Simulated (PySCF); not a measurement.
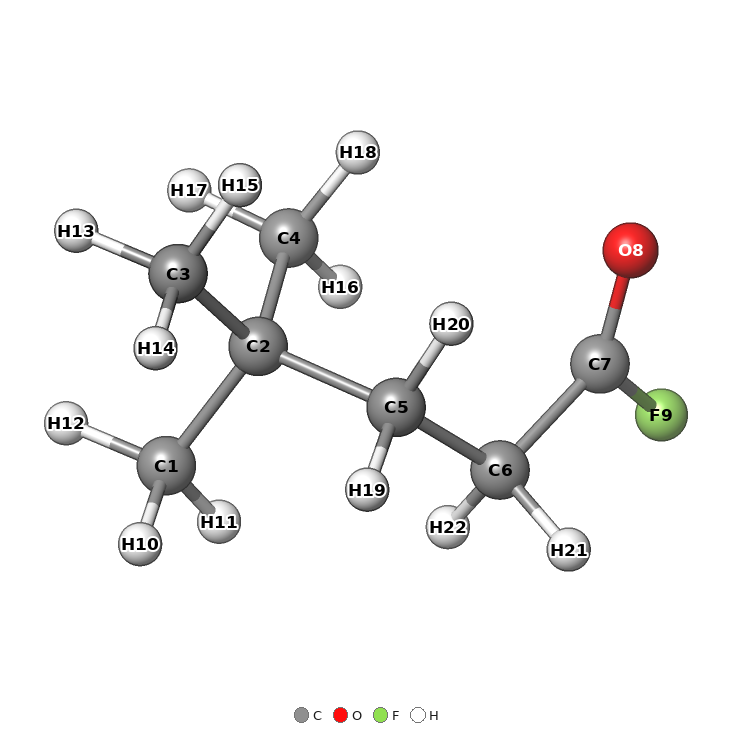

The computed structure is the end point of a PBE0-D3(BJ)/def2-SVP optimisation. No frequency run is at hand to confirm it as a minimum. Level of theory: delta-SCF UKS SCAN, pcX-2 on the ionised atom, pcseg-1 elsewhere, spin-free X2C (PySCF 2.14.0).

Give the core-electron binding energies (to vacuum) of C1 1s, C2 1s, C5 1s, C6 1s, C7 1s, O8 1s, F9 1s.

```tsv
atom	level	binding energy (eV)
C1	1s	290.5
C2	1s	290.8
C5	1s	290.7
C6	1s	291.6
C7	1s	295.7
O8	1s	538.6
F9	1s	693.3
```

Timing: the PySCF run behind this (22 atoms in its input) took 2.3 min (wall time) on one thread of Arm Neoverse V2, with a peak memory of 0.71 GiB. The host was shared with other jobs.
